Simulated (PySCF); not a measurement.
C2H9NSSi: geometry relaxation

System: C2H9NSSi, SMILES CN[SiH2]SC.
Method: PBE0-D3(BJ)/def2-SVP geometry optimisation, gas phase (PySCF 2.14.0).

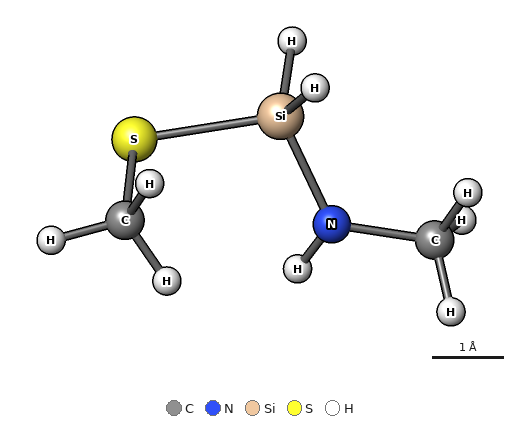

**Figure 1.** The starting structure (ball-and-stick view, seen at a tilt).

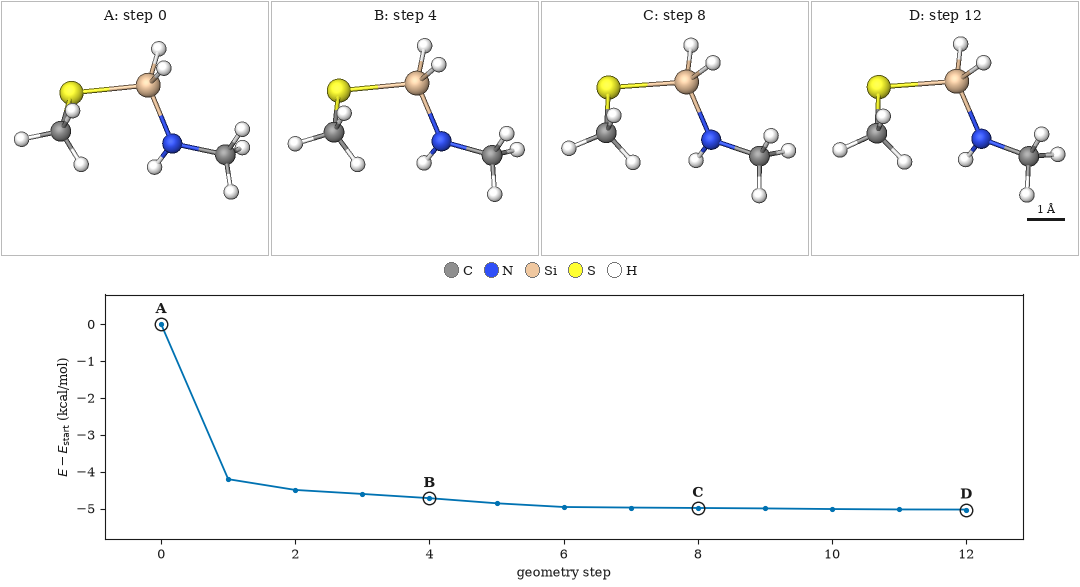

**Figure 2.** Frames of the relaxation (ball-and-stick view, seen at a tilt) above the curves, on which the letters mark them (steps are counted from 0).

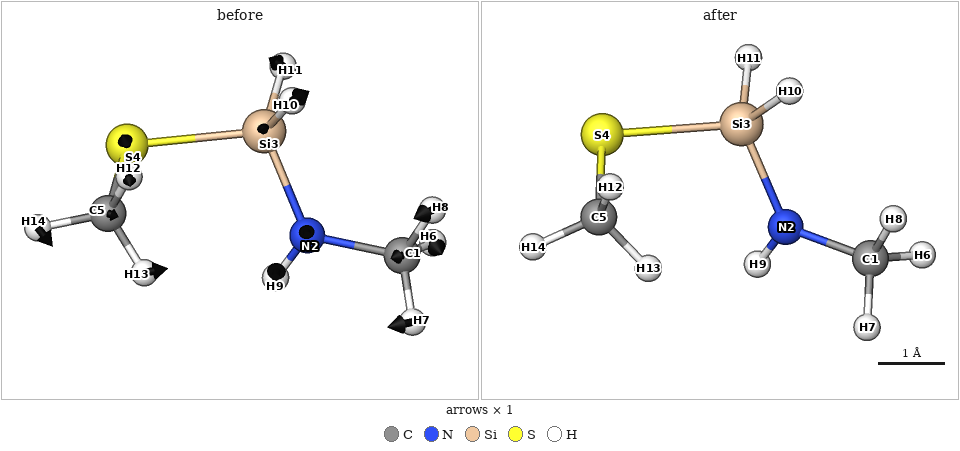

**Figure 3.** Before (left) and after (right) the relaxation, at one scale (ball-and-stick view, seen at a tilt). The black arrows give the displacements, at true length. H9 moves most after the best rigid fit: 0.45 Å. By element the largest moves are H 0.45 Å, N 0.29 Å, S 0.27 Å, C 0.24 Å, Si 0.17 Å. Among the contacts that change: Si3–S4 2.093 → 2.139 Å, Si3–H11 1.453 → 1.497 Å, C5–H13 1.058 → 1.099 Å, C1–H7 1.068 → 1.104 Å. Among the angles that change: H6–C1–H7 111.2° → 107.6°, C1–N2–H9 110.9° → 114.4°, S4–Si3–H10 110.4° → 113.9°. The energy falls by 5.03 kcal/mol in 12 geometry steps. Largest force component: 1.7 eV/Å at the start, 0.0051 eV/Å at the end. (Atoms are counted from 1 in the order of the input.)

The input and output of the run follow.

Input file:
```
{"job": {"xc": "PBE0", "basis": "def2-SVP", "d3": "d3bj", "grid": 1, "shake": 0.01, "kind": "geom"}, "charge": 0, "multiplicity": 1}
C      2.181720    -0.698830     0.534740
N      0.871930    -0.484560    -0.104240
Si     0.200850     1.067430    -0.431490
S     -1.682370     0.729900    -1.280790
C     -2.537340    -0.115540     0.106350
H      2.986820    -0.608720    -0.183570
H      2.204430    -1.648450     1.022840
H      2.317010     0.108100     1.274160
H      0.657570    -1.223950    -0.725310
H      0.063410     1.728050     0.880580
H      0.871340     1.922940    -1.395300
H     -2.597710     0.575680     0.964010
H     -2.000320    -0.984430     0.383440
H     -3.544500    -0.382680    -0.213080
```

The first line tells a small driver script what to run in PySCF; the rest is the geometry in Å.

Run as:
```bash
OMP_NUM_THREADS=1 python <driver script> task.json out
```

Log:
```
step   0  E = -823.36482119  max force = 0.032167
step   1  E = -823.37152062  max force = 0.007068
step   2  E = -823.37198573  max force = 0.001661
step   3  E = -823.37215896  max force = 0.001785
step   4  E = -823.37234126  max force = 0.003857
step   5  E = -823.37256223  max force = 0.003238
step   6  E = -823.37272298  max force = 0.001622
step   7  E = -823.37274729  max force = 0.000645
step   8  E = -823.37276486  max force = 0.000400
step   9  E = -823.37278409  max force = 0.000764
step  10  E = -823.37281147  max force = 0.000709
step  11  E = -823.37282847  max force = 0.000303
step  12  E = -823.37283364  max force = 0.000099
optimisation converged
```

Trajectory as extended XYZ (Å, eV, eV/Å), 13 frames, from step=0 to step=12:
```
14
Properties=species:S:1:pos:R:3:forces:R:3 step=0 energy=-22404.89798
C     2.1817   -0.6988    0.5347   -1.5044   1.6541  -0.4769
N     0.8719   -0.4846   -0.1042    1.2208   0.3157   1.0701
Si    0.2009    1.0674   -0.4315   -0.2115  -0.7212   0.6201
S    -1.6824    0.7299   -1.2808   -0.9684  -0.1217  -0.4044
C    -2.5373   -0.1155    0.1064   -0.1872   1.5376  -0.2099
H     2.9868   -0.6087   -0.1836    0.7315  -0.1353  -0.3660
H     2.2044   -1.6484    1.0228    0.1784  -0.9995   0.6024
H     2.3170    0.1081    1.2742    0.1616  -0.2160   0.1645
H     0.6576   -1.2240   -0.7253   -0.4608  -0.8012  -0.9544
H     0.0634    1.7281    0.8806    0.1393   0.3651   0.2996
H     0.8713    1.9229   -1.3953    0.4595   0.5335  -0.5283
H    -2.5977    0.5757    0.9640   -0.0711  -0.1543  -0.0613
H    -2.0003   -0.9844    0.3834    0.7304  -1.2462   0.4303
H    -3.5445   -0.3827   -0.2131   -0.2181  -0.0105  -0.1859
14
Properties=species:S:1:pos:R:3:forces:R:3 step=1 energy=-22405.08029
C     2.0246   -0.5078    0.4938    0.1350  -0.3628  -0.0042
N     0.7938   -0.3335   -0.2343   -0.2491  -0.1299  -0.1473
Si    0.0578    1.1971   -0.5593    0.1027   0.1964  -0.1500
S    -1.8788    0.8864   -1.4144    0.1371   0.0214   0.0934
C    -2.6747    0.0531   -0.0048    0.0464  -0.3635   0.0673
H     2.9273   -0.4403   -0.1479   -0.0168   0.0008   0.0986
H     2.0562   -1.4921    1.0095   -0.0137   0.2505  -0.1068
H     2.1212    0.2629    1.2724   -0.0258   0.0544   0.0422
H     0.5912   -1.0726   -0.9079    0.0896   0.1728   0.1459
H     0.0158    1.9689    0.7242   -0.0259  -0.0888   0.0218
H     0.7595    2.0691   -1.5623   -0.0586  -0.0581  -0.0193
H    -2.7624    0.7243    0.8592   -0.0203   0.0578   0.0266
H    -2.1127   -0.8523    0.2945   -0.1249   0.2356  -0.0838
H    -3.6817   -0.2440   -0.3304    0.0242   0.0133   0.0157
14
Properties=species:S:1:pos:R:3:forces:R:3 step=2 energy=-22405.09294
C     2.0040   -0.5204    0.5007   -0.0173  -0.0226   0.0653
N     0.7916   -0.3130   -0.2540   -0.0100  -0.0686  -0.0505
Si    0.0687    1.2221   -0.5839    0.0451   0.0854  -0.0010
S    -1.8754    0.8940   -1.4050   -0.0009   0.0017   0.0381
C    -2.6551    0.0407    0.0064    0.0116  -0.0664   0.0316
H     2.9305   -0.4629   -0.1036   -0.0187   0.0117  -0.0033
H     2.0010   -1.5010    1.0083   -0.0154   0.0334  -0.0155
H     2.0862    0.2437    1.2902    0.0041   0.0040   0.0079
H     0.5929   -1.0431   -0.9311    0.0269   0.0080  -0.0121
H     0.0285    1.9770    0.7079    0.0156  -0.0209   0.0155
H     0.7528    2.0902   -1.5986   -0.0411  -0.0343  -0.0259
H    -2.7536    0.7127    0.8709   -0.0075   0.0115  -0.0154
H    -2.0777   -0.8477    0.3001    0.0024   0.0451  -0.0181
H    -3.6571   -0.2731   -0.3157    0.0052   0.0120  -0.0167
14
Properties=species:S:1:pos:R:3:forces:R:3 step=3 energy=-22405.09766
C     1.9718   -0.5217    0.5107   -0.0458   0.0452   0.0431
N     0.7828   -0.3169   -0.2814    0.0577   0.0918   0.0323
Si    0.0821    1.2307   -0.6033   -0.0616  -0.0294   0.0335
S    -1.8743    0.9120   -1.3921   -0.0641   0.0288  -0.0210
C    -2.6314    0.0362    0.0179   -0.0291   0.0859  -0.0090
H     2.9171   -0.4522   -0.0602    0.0134   0.0001  -0.0230
H     1.9556   -1.5019    1.0104    0.0056  -0.0818   0.0383
H     2.0210    0.2382    1.3082    0.0010  -0.0162  -0.0174
H     0.6008   -1.0393   -0.9687    0.0340  -0.0488  -0.0514
H     0.0629    1.9663    0.6998    0.0452   0.0119  -0.0020
H     0.7503    2.0925   -1.6302   -0.0057  -0.0069  -0.0231
H    -2.7388    0.7049    0.8844   -0.0049  -0.0129  -0.0164
H    -2.0342   -0.8378    0.3008    0.0576  -0.0610   0.0263
H    -3.6285   -0.2919   -0.3038   -0.0033  -0.0066  -0.0104
14
Properties=species:S:1:pos:R:3:forces:R:3 step=4 energy=-22405.10262
C     1.9307   -0.5397    0.5323   -0.0853   0.1983   0.0436
N     0.7870   -0.2900   -0.3132    0.0803   0.0614  -0.0025
Si    0.0867    1.2591   -0.6382   -0.0380  -0.1340   0.1344
S    -1.8861    0.9328   -1.3800   -0.0681   0.0425  -0.0459
C    -2.5966    0.0275    0.0352   -0.0649   0.1627  -0.0482
H     2.9045   -0.4693    0.0130    0.0245  -0.0111  -0.0283
H     1.8709   -1.5315    1.0014    0.0004  -0.1295   0.0458
H     1.9502    0.1969    1.3532    0.0094  -0.0223  -0.0270
H     0.6294   -1.0010   -1.0175    0.0052  -0.0699  -0.0796
H     0.1022    1.9860    0.6696    0.0482   0.0519  -0.0217
H     0.7235    2.1098   -1.6911    0.0187   0.0155  -0.0220
H    -2.7282    0.6948    0.8993   -0.0022  -0.0230  -0.0038
H    -1.9566   -0.8154    0.3120    0.0758  -0.1121   0.0498
H    -3.5803   -0.3409   -0.2834   -0.0040  -0.0304   0.0055
14
Properties=species:S:1:pos:R:3:forces:R:3 step=5 energy=-22405.10863
C     1.8855   -0.5481    0.5531   -0.0725   0.1240   0.0245
N     0.7939   -0.2829   -0.3547    0.0661   0.0706  -0.0280
Si    0.0959    1.2702   -0.6683   -0.0450  -0.1665   0.1099
S    -1.9013    0.9684   -1.3596   -0.0484   0.0402  -0.0116
C    -2.5715    0.0270    0.0527   -0.0378   0.1301  -0.0581
H     2.8888   -0.4607    0.0952    0.0168  -0.0176  -0.0201
H     1.8026   -1.5533    0.9930    0.0060  -0.0780   0.0260
H     1.8509    0.1683    1.3904    0.0096  -0.0127  -0.0176
H     0.6762   -0.9829   -1.0791    0.0099  -0.0350  -0.0327
H     0.1705    1.9924    0.6400    0.0261   0.0534  -0.0292
H     0.7058    2.1079   -1.7469    0.0260   0.0198  -0.0097
H    -2.7309    0.6838    0.9197    0.0000  -0.0136   0.0044
H    -1.8907   -0.7875    0.3233    0.0414  -0.0788   0.0344
H    -3.5383   -0.3834   -0.2662    0.0019  -0.0359   0.0079
14
Properties=species:S:1:pos:R:3:forces:R:3 step=6 energy=-22405.11300
C     1.8446   -0.5564    0.5727   -0.0146  -0.0092   0.0095
N     0.8096   -0.2757   -0.3940    0.0202   0.0330  -0.0548
Si    0.1028    1.2750   -0.6930   -0.0166  -0.0834   0.0226
S    -1.9204    1.0117   -1.3323    0.0018   0.0177   0.0281
C    -2.5555    0.0304    0.0686    0.0136   0.0236  -0.0272
H     2.8728   -0.4572    0.1747   -0.0018  -0.0117  -0.0010
H     1.7425   -1.5756    0.9829    0.0035   0.0128   0.0032
H     1.7585    0.1401    1.4216    0.0067   0.0029  -0.0020
H     0.7360   -0.9657   -1.1353   -0.0016   0.0122   0.0175
H     0.2432    2.0076    0.6038   -0.0111   0.0217  -0.0132
H     0.6879    2.0983   -1.7980    0.0132   0.0041   0.0043
H    -2.7495    0.6699    0.9412   -0.0022  -0.0007   0.0044
H    -1.8363   -0.7560    0.3363   -0.0160  -0.0052   0.0035
H    -3.4990   -0.4274   -0.2566    0.0051  -0.0177   0.0051
14
Properties=species:S:1:pos:R:3:forces:R:3 step=7 energy=-22405.11367
C     1.8399   -0.5586    0.5750   -0.0022  -0.0245   0.0046
N     0.8145   -0.2728   -0.4003    0.0180   0.0104  -0.0332
Si    0.1042    1.2754   -0.6952   -0.0072  -0.0239   0.0016
S    -1.9241    1.0238   -1.3234    0.0060   0.0041   0.0189
C    -2.5551    0.0310    0.0704    0.0147  -0.0063  -0.0084
H     2.8715   -0.4662    0.1839   -0.0050  -0.0063   0.0004
H     1.7302   -1.5772    0.9851   -0.0021   0.0183   0.0019
H     1.7525    0.1387    1.4228    0.0028   0.0074  -0.0018
H     0.7448   -0.9621   -1.1425   -0.0049   0.0107   0.0139
H     0.2534    2.0157    0.5962   -0.0089   0.0030  -0.0017
H     0.6869    2.0958   -1.8042    0.0026  -0.0005   0.0032
H    -2.7580    0.6638    0.9459   -0.0024   0.0017   0.0018
H    -1.8309   -0.7516    0.3376   -0.0136   0.0097  -0.0017
H    -3.4925   -0.4366   -0.2589    0.0023  -0.0039   0.0005
14
Properties=species:S:1:pos:R:3:forces:R:3 step=8 energy=-22405.11414
C     1.8338   -0.5616    0.5764   -0.0001  -0.0146   0.0044
N     0.8185   -0.2685   -0.4072    0.0202  -0.0036  -0.0124
Si    0.1066    1.2785   -0.6973   -0.0052   0.0206  -0.0038
S    -1.9264    1.0364   -1.3133    0.0025  -0.0040  -0.0010
C    -2.5516    0.0300    0.0723    0.0030  -0.0155   0.0061
H     2.8685   -0.4844    0.1906   -0.0036  -0.0030  -0.0013
H     1.7096   -1.5760    0.9921   -0.0055   0.0072   0.0050
H     1.7502    0.1420    1.4191    0.0034   0.0066  -0.0025
H     0.7478   -0.9579   -1.1486   -0.0060   0.0012   0.0023
H     0.2629    2.0225    0.5909   -0.0016  -0.0082   0.0058
H     0.6856    2.0975   -1.8095   -0.0033  -0.0025   0.0014
H    -2.7650    0.6553    0.9507   -0.0016   0.0018  -0.0008
H    -1.8213   -0.7471    0.3385   -0.0011   0.0090  -0.0016
H    -3.4820   -0.4476   -0.2625   -0.0010   0.0050  -0.0016
14
Properties=species:S:1:pos:R:3:forces:R:3 step=9 energy=-22405.11467
C     1.8284   -0.5651    0.5763   -0.0034   0.0000   0.0025
N     0.8223   -0.2630   -0.4138    0.0197  -0.0098   0.0021
Si    0.1089    1.2835   -0.6981   -0.0036   0.0393   0.0005
S    -1.9273    1.0468   -1.3046   -0.0020  -0.0077  -0.0163
C    -2.5473    0.0281    0.0736   -0.0077  -0.0142   0.0149
H     2.8651   -0.5107    0.1926   -0.0011  -0.0020  -0.0026
H     1.6847   -1.5719    1.0032   -0.0060  -0.0041   0.0071
H     1.7555    0.1496    1.4109    0.0032   0.0043  -0.0038
H     0.7460   -0.9537   -1.1530   -0.0042  -0.0053  -0.0056
H     0.2703    2.0269    0.5899    0.0048  -0.0125   0.0077
H     0.6837    2.1033   -1.8116   -0.0062  -0.0020  -0.0004
H    -2.7722    0.6471    0.9537    0.0000   0.0013  -0.0028
H    -1.8104   -0.7421    0.3404    0.0085   0.0041  -0.0010
H    -3.4705   -0.4595   -0.2671   -0.0023   0.0085  -0.0023
14
Properties=species:S:1:pos:R:3:forces:R:3 step=10 energy=-22405.11541
C     1.8212   -0.5699    0.5750   -0.0064   0.0129   0.0009
N     0.8275   -0.2550   -0.4232    0.0126  -0.0092   0.0095
Si    0.1116    1.2915   -0.6977   -0.0028   0.0365   0.0065
S    -1.9276    1.0571   -1.2956   -0.0049  -0.0074  -0.0243
C    -2.5408    0.0249    0.0752   -0.0140  -0.0061   0.0178
H     2.8592   -0.5528    0.1920    0.0019  -0.0021  -0.0030
H     1.6471   -1.5636    1.0210   -0.0040  -0.0123   0.0073
H     1.7686    0.1627    1.3954    0.0030   0.0008  -0.0031
H     0.7408   -0.9479   -1.1589   -0.0003  -0.0077  -0.0103
H     0.2789    2.0291    0.5928    0.0085  -0.0105   0.0055
H     0.6798    2.1157   -1.8110   -0.0059  -0.0002  -0.0015
H    -2.7812    0.6378    0.9556    0.0022   0.0004  -0.0033
H    -1.7939   -0.7345    0.3447    0.0127  -0.0025  -0.0005
H    -3.4540   -0.4760   -0.2729   -0.0024   0.0073  -0.0016
14
Properties=species:S:1:pos:R:3:forces:R:3 step=11 energy=-22405.11587
C     1.8171   -0.5731    0.5733   -0.0063   0.0116   0.0000
N     0.8311   -0.2496   -0.4296    0.0052  -0.0043   0.0059
Si    0.1124    1.2971   -0.6967   -0.0019   0.0146   0.0079
S    -1.9272    1.0593   -1.2933   -0.0038  -0.0045  -0.0156
C    -2.5364    0.0229    0.0765   -0.0089   0.0013   0.0106
H     2.8549   -0.5821    0.1900    0.0016  -0.0020  -0.0019
H     1.6226   -1.5572    1.0327   -0.0014  -0.0086   0.0038
H     1.7800    0.1714    1.3837    0.0017  -0.0009  -0.0021
H     0.7375   -0.9437   -1.1635    0.0026  -0.0033  -0.0069
H     0.2821    2.0274    0.5977    0.0055  -0.0038   0.0020
H     0.6758    2.1269   -1.8080   -0.0028   0.0010  -0.0013
H    -2.7845    0.6349    0.9553    0.0027  -0.0001  -0.0014
H    -1.7834   -0.7296    0.3487    0.0071  -0.0044  -0.0008
H    -3.4444   -0.4856   -0.2741   -0.0013   0.0034  -0.0002
14
Properties=species:S:1:pos:R:3:forces:R:3 step=12 energy=-22405.11601
C     1.8160   -0.5741    0.5721   -0.0035   0.0037   0.0010
N     0.8329   -0.2478   -0.4325    0.0001   0.0005  -0.0005
Si    0.1117    1.2985   -0.6963   -0.0009  -0.0005   0.0051
S    -1.9271    1.0566   -1.2951   -0.0012  -0.0021  -0.0039
C    -2.5350    0.0225    0.0776   -0.0014   0.0032   0.0027
H     2.8538   -0.5913    0.1890    0.0007  -0.0012  -0.0008
H     1.6152   -1.5554    1.0355    0.0001  -0.0022   0.0007
H     1.7838    0.1738    1.3795    0.0008  -0.0005  -0.0007
H     0.7382   -0.9417   -1.1666    0.0031   0.0006  -0.0029
H     0.2809    2.0248    0.6005    0.0011   0.0003  -0.0002
H     0.6731    2.1322   -1.8057   -0.0004   0.0005  -0.0005
H    -2.7818    0.6365    0.9553    0.0021  -0.0006   0.0004
H    -1.7811   -0.7292    0.3501    0.0003  -0.0027  -0.0010
H    -3.4435   -0.4863   -0.2711   -0.0006   0.0010   0.0008
```

Results in brief:

| quantity | value |
| --- | --- |
| outcome | converged |
| total energy | −823.372834 hartree |
| dipole moment | 2.38 D |
| point group | C1 |
| hardware | 1 CPU thread, shared host |
| wall time | 72 s |
| peak memory | 0.52 GiB |

Hardware: one thread of Arm Neoverse V1. The machine was shared with other jobs.
